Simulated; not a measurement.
## BH3BrCl: geometry relaxation

- system: BH3BrCl
- method: RKS PBE0-D4/def2-TZVP

The input holds or restrains some coordinates. It belongs to a series of runs on one base structure; here: pulled along the bonds that form and break, towards end A. Figures and captions count atoms from 1; the log counts them from 0 in places.

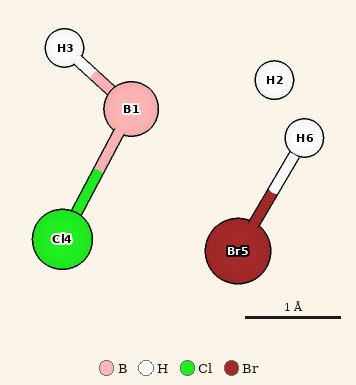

The structure as given in the input (ball-and-stick view, seen at a tilt; atoms are numbered from 1 in the order of the input).

### The input
```yaml
crystal:
  periodic: [false, false, false]
  atoms:
    - { symbol: B, position_ang: [0.0, 0.0, 0.0] }
    - { symbol: H, position_ang: [0.0, 0.0, 1.54] }
    - { symbol: H, position_ang: [1.0305, 0.0, -0.595] }
    - { symbol: Cl, position_ang: [-1.6108, 0.0, -0.93] }
    - { symbol: Br, position_ang: [-0.2997, -2.2003, 0.7379] }
    - { symbol: H, position_ang: [-0.1171, -0.8597, 1.7013] }
basis:
  gaussian: { orbitals: def2-TZVP }
hamiltonian:
  xc: pbe0
  dispersion: d4
relax:
  f_tol: 0.15
  max_steps: 25
  restrain:
    - { distance: [0, 4], at: 3.24, k: 30.0 }
    - { distance: [5, 1], at: 1.86, k: 30.0 }
    - { distance: [0, 1], at: 1.19, k: 30.0 }
    - { distance: [5, 4], at: 1.55, k: 30.0 }
```

Run as:
```bash
dft run input.yaml --threads 4 --pin off --max-ram 5120MiB --backend cpu --events-out ev --progress --plain --runs-dir out
```

### Output
```
The last accepted step is kept in [file] (removed where the run ends without a failure and the disk answers)
Engine: dft, aarch64-unknown-linux-gnu
Functional definition: PBE0
  parameter a = 0.25
  parameter kappa = 0.804
  parameter beta = 0.06672455060314922
  exchange = (1 - a)*pbe_x(kappa = kappa, mu = beta*pi^2/3) + a*exact_x
  correlation = pbe_c(beta = beta)
982 factors; their error is unknown
mean field evaluation 1: about -83278.9229 eV, gradient 1.3e1 eV
mean field evaluation 2: about -83278.9640 eV, gradient 1.2e1 eV
mean field evaluation 4: about -83279.3579 eV, gradient 1.2e0 eV
mean field evaluation 8: about -83279.8304 eV, gradient 4.2e-1 eV
mean field evaluation 16: about -83279.8305 eV, gradient 2.0e-5 eV
mean field -83279.83052343 eV, -3060.4773226396 hartree, gradient 2.0e-5 eV, S^2 0.000000; 0 other end points of the search recorded, 0 dependent functions left out
the calculation of the forces begins
reference -83279.83055042 eV, -3060.4773236315 hartree; 30, 30 occupied and 104, 104 virtual orbitals, 982 factors
relax step   1: F+E_penalty+E_count = -83279.93776928 eV  Δ(F+E_penalty+E_count) = +0.000e0 eV  max|allowed force component| = 3.221e0 eV/Å  E_restraint = 28.50433493 eV  max|allowed force component, restraints' pulls added| = 3.243e1 eV/Å  Δτ_max = 0.0000 Å  (26 SCF iters, accepted)
  distance B 0 - Br 4 = 2.3400 Å
  distance H 5 - H 1 = 0.8825 Å
  distance B 0 - H 1 = 1.5400 Å
  distance H 5 - Br 4 = 1.6609 Å
these checks for a lower state are left out or cut short: starts, cluster_reference, orbital_swaps, neighbouring_geometries, increment
982 factors; their error is unknown
mean field -83280.52636366 eV, -3060.5028942962 hartree, gradient 2.4e-5 eV, S^2 0.000000; 0 other end points of the search recorded, 0 dependent functions left out
the calculation of the forces begins
reference -83280.52639107 eV, -3060.5028953037 hartree; 30, 30 occupied and 104, 104 virtual orbitals, 982 factors
relax step   2: F+E_penalty+E_count = -83280.63142700 eV  Δ(F+E_penalty+E_count) = -6.937e-1 eV  max|allowed force component| = 2.416e0 eV/Å  E_restraint = 12.37256836 eV  max|allowed force component, restraints' pulls added| = 2.204e1 eV/Å  Δτ_max = 0.1961 Å  (35 SCF iters, accepted)
  distance B 0 - Br 4 = 2.6375 Å
  distance H 5 - H 1 = 1.2264 Å
  distance B 0 - H 1 = 1.4235 Å
  distance H 5 - Br 4 = 1.6268 Å
these checks for a lower state are left out or cut short: starts, cluster_reference, orbital_swaps, neighbouring_geometries, increment
982 factors; their error is unknown
mean field evaluation 32: about -83281.1455 eV, gradient 1.5e-5 eV
mean field -83281.14545298 eV, -3060.5256454090 hartree, gradient 1.5e-5 eV, S^2 0.000000; 0 other end points of the search recorded, 0 dependent functions left out
the calculation of the forces begins
reference -83281.14548102 eV, -3060.5256464397 hartree; 30, 30 occupied and 104, 104 virtual orbitals, 982 factors
relax step   3: F+E_penalty+E_count = -83281.24449228 eV  Δ(F+E_penalty+E_count) = -6.131e-1 eV  max|allowed force component| = 1.928e0 eV/Å  E_restraint = 2.76774311 eV  max|allowed force component, restraints' pulls added| = 9.482e0 eV/Å  Δτ_max = 0.1996 Å  (34 SCF iters, accepted)
  distance B 0 - Br 4 = 2.9152 Å
  distance H 5 - H 1 = 1.5912 Å
  distance B 0 - H 1 = 1.2719 Å
  distance H 5 - Br 4 = 1.5453 Å
these checks for a lower state are left out or cut short: starts, cluster_reference, orbital_swaps, neighbouring_geometries, increment
982 factors; their error is unknown
mean field -83281.47974125 eV, -3060.5379302767 hartree, gradient 9.2e-6 eV, S^2 0.000000; 0 other end points of the search recorded, 0 dependent functions left out
the calculation of the forces begins
reference -83281.47976971 eV, -3060.5379313224 hartree; 30, 30 occupied and 104, 104 virtual orbitals, 982 factors
relax step   4: F+E_penalty+E_count = -83281.57392432 eV  Δ(F+E_penalty+E_count) = -3.294e-1 eV  max|allowed force component| = 3.175e0 eV/Å  E_restraint = 0.10472531 eV  max|allowed force component, restraints' pulls added| = 2.929e0 eV/Å  Δτ_max = 0.1944 Å  (30 SCF iters, accepted)
  distance B 0 - Br 4 = 3.1710 Å
  distance H 5 - H 1 = 1.8694 Å
  distance B 0 - H 1 = 1.1831 Å
  distance H 5 - Br 4 = 1.5044 Å
these checks for a lower state are left out or cut short: starts, cluster_reference, orbital_swaps, neighbouring_geometries, increment
982 factors; their error is unknown
mean field -83281.74035979 eV, -3060.5475078311 hartree, gradient 1.3e-5 eV, S^2 0.000000; 0 other end points of the search recorded, 0 dependent functions left out
the calculation of the forces begins
reference -83281.74038840 eV, -3060.5475088826 hartree; 30, 30 occupied and 104, 104 virtual orbitals, 982 factors
relax step   5: F+E_penalty+E_count = -83281.83066792 eV  Δ(F+E_penalty+E_count) = -2.567e-1 eV  max|allowed force component| = 1.736e0 eV/Å  E_restraint = 0.02994644 eV  max|allowed force component, restraints' pulls added| = 1.314e0 eV/Å  Δτ_max = 0.2000 Å  (34 SCF iters, accepted)
  distance B 0 - Br 4 = 3.2114 Å
  distance H 5 - H 1 = 1.8745 Å
  distance B 0 - H 1 = 1.2001 Å
  distance H 5 - Br 4 = 1.5205 Å
these checks for a lower state are left out or cut short: starts, cluster_reference, orbital_swaps, neighbouring_geometries, increment
982 factors; their error is unknown
mean field -83281.80550455 eV, -3060.5499018570 hartree, gradient 2.3e-5 eV, S^2 0.000000; 0 other end points of the search recorded, 0 dependent functions left out
the calculation of the forces begins
reference -83281.80553314 eV, -3060.5499029077 hartree; 30, 30 occupied and 104, 104 virtual orbitals, 982 factors
relax step   6: F+E_penalty+E_count = -83281.89284907 eV  Δ(F+E_penalty+E_count) = -6.218e-2 eV  max|allowed force component| = 1.532e0 eV/Å  E_restraint = 0.03372365 eV  max|allowed force component, restraints' pulls added| = 3.143e-1 eV/Å  Δτ_max = 0.2000 Å  (28 SCF iters, accepted)
  distance B 0 - Br 4 = 3.2426 Å
  distance H 5 - H 1 = 1.8664 Å
  distance B 0 - H 1 = 1.1947 Å
  distance H 5 - Br 4 = 1.5033 Å
these checks for a lower state are left out or cut short: starts, cluster_reference, orbital_swaps, neighbouring_geometries, increment
982 factors; their error is unknown
mean field -83281.81832156 eV, -3060.5503728733 hartree, gradient 1.6e-5 eV, S^2 0.000000; 0 other end points of the search recorded, 0 dependent functions left out
the calculation of the forces begins
reference -83281.81835018 eV, -3060.5503739250 hartree; 30, 30 occupied and 104, 104 virtual orbitals, 982 factors
relax step   7: F+E_penalty+E_count = -83281.90464381 eV  Δ(F+E_penalty+E_count) = -1.179e-2 eV  max|allowed force component| = 1.478e0 eV/Å  E_restraint = 0.03780703 eV  max|allowed force component, restraints' pulls added| = 1.110e-1 eV/Å  Δτ_max = 0.0510 Å  (30 SCF iters, accepted)
  distance B 0 - Br 4 = 3.2404 Å
  distance H 5 - H 1 = 1.8623 Å
  distance B 0 - H 1 = 1.1941 Å
  distance H 5 - Br 4 = 1.5000 Å
982 factors; their error is unknown
mean field evaluation 64: about -83281.3441 eV, gradient 1.4e-4 eV
```

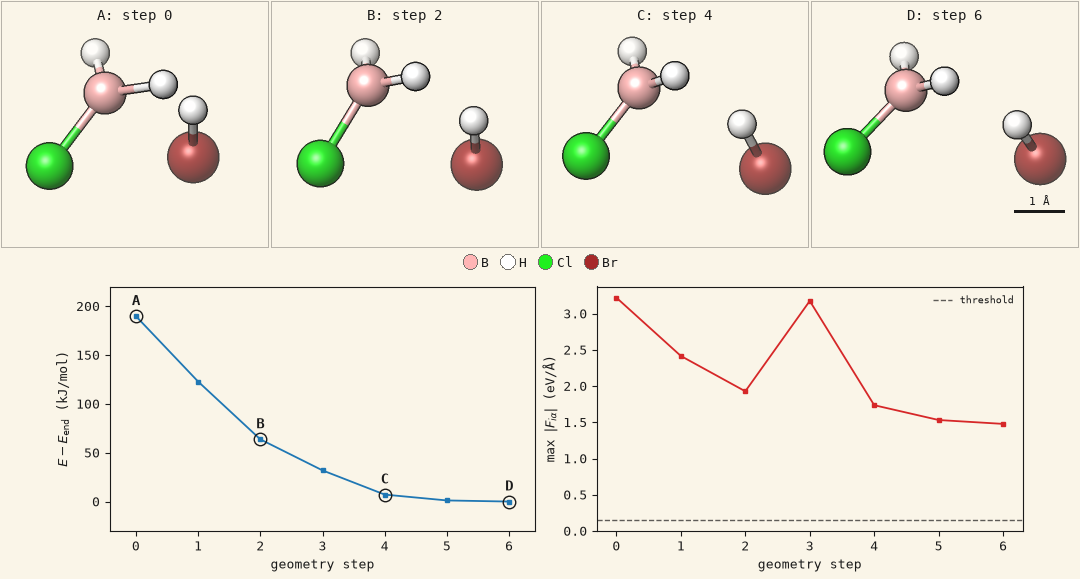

Frames of the restrained relaxation (ball-and-stick view, seen at a tilt) above the curves, on which the letters mark them (the first geometry is step 0 here and step 1 in the log).

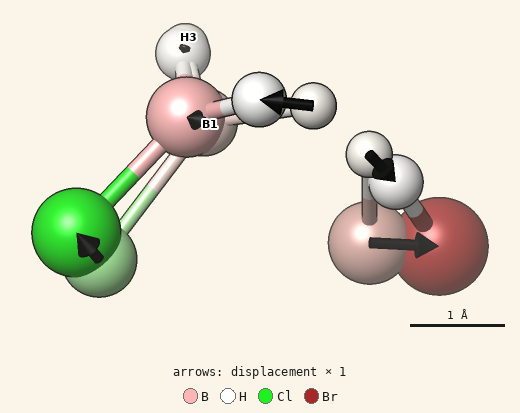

Start (faint) and end (solid) with the displacements as black arrows, at true length (ball-and-stick view, seen at a tilt). The two geometries are laid on each other by the best rigid fit. The atom that moves furthest after the best rigid fit is Br5 (0.77 Å). Largest moves by element: Br 0.77 Å, H 0.59 Å, Cl 0.44 Å, B 0.24 Å. Among the contacts that change: B1–H2 1.540 → 1.194 Å, Br5–H6 1.661 → 1.500 Å, B1–Cl4 1.860 → 1.731 Å. New bonds form: B1–H2 (1.54 → 1.19 Å). Among the angles that change: H2–B1–H3 120.0° → 122.4°, H2–B1–Cl4 120.0° → 117.7°. Over 6 geometry steps the energy falls by 189.8 kJ/mol. The largest force component goes from 3.2 to 1.5 eV/Å. (Atoms are counted from 1 in the order of the input.)

```
mean field -83281.81832156 eV, -3060.5503728733 hartree, gradient 1.2e-5 eV, S^2 0.000000; 1 other end points of the search recorded, 0 dependent functions left out
the calculation of the forces begins
reference -83281.81835018 eV, -3060.5503739250 hartree; 30, 30 occupied and 104, 104 virtual orbitals, 982 factors
Total energy: -83281.90467243 eV, -3060.5535462092 hartree
Atom 0 at    -0.049097     0.229255    -0.032599 Å, force     0.035006     0.104191    -0.118040 eV/Å
Atom 1 at    -0.102446     0.407107     1.146927 Å, force    -0.026220     0.049967     0.077358 eV/Å
Atom 2 at     0.967937    -0.023338    -0.592803 Å, force    -0.018217    -0.032873    -0.009722 eV/Å
Atom 3 at    -1.497115     0.469744    -0.949262 Å, force     0.015934    -0.035207     0.015734 eV/Å
Atom 4 at    -0.120422    -2.774158     1.181755 Å, force    -0.084311     1.391936     0.516344 eV/Å
Atom 5 at    -0.195957    -1.368610     1.700182 Å, force     0.077808    -1.478015    -0.481673 eV/Å
Dipole moment:     0.074282     0.141850     0.108275 e Å
```

### Trajectory as extended XYZ (Å, eV, eV/Å), 7 frames, from step=1 to step=7
```
6
Properties=species:S:1:pos:R:3:forces:R:3 step=1 energy=-83279.93777
B     0.0000    0.0000    0.0000   -2.2426  -2.1455   0.5159
H     0.0000    0.0000    1.5400    0.2843   3.2212  -1.6356
H     1.0305    0.0000   -0.5950    0.0833   0.4688   0.5746
Cl   -1.6108    0.0000   -0.9300    1.6303   1.1535   1.1049
Br   -0.2997   -2.2003    0.7379    0.4259  -1.5207  -0.0020
H    -0.1171   -0.8597    1.7013   -0.1811  -1.1772  -0.5578
6
Properties=species:S:1:pos:R:3:forces:R:3 step=2 energy=-83280.63143
B     0.0024    0.1359    0.0143   -1.6269  -1.4134   1.0401
H     0.0208    0.1659    1.4374   -0.1270   1.2088  -2.4161
H     1.0308    0.0062   -0.5886   -0.1934   0.3922   0.3278
Cl   -1.5966    0.0125   -0.9197    1.7248   1.0012   1.1306
Br   -0.3154   -2.3607    0.8034    0.4917   0.5728   1.3590
H    -0.1391   -1.0197    1.7074   -0.2692  -1.7616  -1.4414
6
Properties=species:S:1:pos:R:3:forces:R:3 step=3 energy=-83281.24449
B     0.0075    0.2837    0.0309   -0.9637  -1.9280  -0.1343
H     0.0321    0.3123    1.3022   -0.2852   0.9019  -1.4812
H     1.0240    0.0110   -0.5862   -0.5205   0.7131   0.3015
Cl   -1.5713    0.0258   -0.9031    1.6366   1.0766   1.0712
Br   -0.3250   -2.4856    0.8786    0.4046   1.1333   1.4093
H    -0.1644   -1.2072    1.7318   -0.2718  -1.8968  -1.1666
6
Properties=species:S:1:pos:R:3:forces:R:3 step=4 energy=-83281.57392
B     0.0461    0.3428   -0.0200   -3.1754  -1.1346   0.2926
H     0.0095    0.3928    1.1614   -0.0974   0.7168   0.2101
H     0.9717    0.0870   -0.5794    1.9770   0.0304  -1.2941
Cl   -1.5247    0.1140   -0.8924    1.2341   0.7209   0.6399
Br   -0.3221   -2.6366    1.0011    0.2574   1.1834   0.9900
H    -0.1776   -1.3600    1.7836   -0.1957  -1.5169  -0.8384
6
Properties=species:S:1:pos:R:3:forces:R:3 step=5 energy=-83281.83067
B    -0.0057    0.2159    0.0107   -0.6546   0.4447  -0.1874
H    -0.0349    0.4952    1.1774   -0.0859  -0.1657   0.0145
H     1.0026    0.1031   -0.5761    0.3440  -0.2161  -0.1888
Cl   -1.5086    0.2322   -0.8850    0.3628  -0.0088   0.2608
Br   -0.2958   -2.7764    1.1399    0.2214   1.6821   0.5323
H    -0.1547   -1.3300    1.5873   -0.1876  -1.7362  -0.4314
6
Properties=species:S:1:pos:R:3:forces:R:3 step=6 energy=-83281.89285
B    -0.0443    0.2573   -0.0215   -0.1940  -0.2502  -0.2580
H    -0.1022    0.4316    1.1590   -0.0468   0.1750   0.0375
H     0.9712   -0.0467   -0.5652   -0.0689   0.1265  -0.0250
Cl   -1.5098    0.4204   -0.9524    0.3143   0.0414   0.1952
Br   -0.1568   -2.7640    1.1503    0.0040   1.4389   0.5630
H    -0.1552   -1.3586    1.6840   -0.0086  -1.5315  -0.5126
6
Properties=species:S:1:pos:R:3:forces:R:3 step=7 energy=-83281.90464
B    -0.0491    0.2293   -0.0326    0.0350   0.1042  -0.1180
H    -0.1024    0.4071    1.1469   -0.0262   0.0500   0.0774
H     0.9679   -0.0233   -0.5928   -0.0182  -0.0329  -0.0097
Cl   -1.4971    0.4697   -0.9493    0.0159  -0.0352   0.0157
Br   -0.1204   -2.7742    1.1818   -0.0843   1.3919   0.5163
H    -0.1960   -1.3686    1.7002    0.0778  -1.4780  -0.4817
```

### Summary

| quantity | value |
| --- | --- |
| outcome | converged under the restraints of the input |
| total energy | −83281.9047 eV |
| mean-field energy | −83281.8184 eV |
| largest force (length of the vector) at the end, held atoms and coordinates included | 1.556 eV/Å |
| hardware | 4 threads of Arm Neoverse V2, 24 GiB of memory available, shared host |
| wall time | 12 s (CPU time 44 s) |
| peak memory | 0.3 GiB |
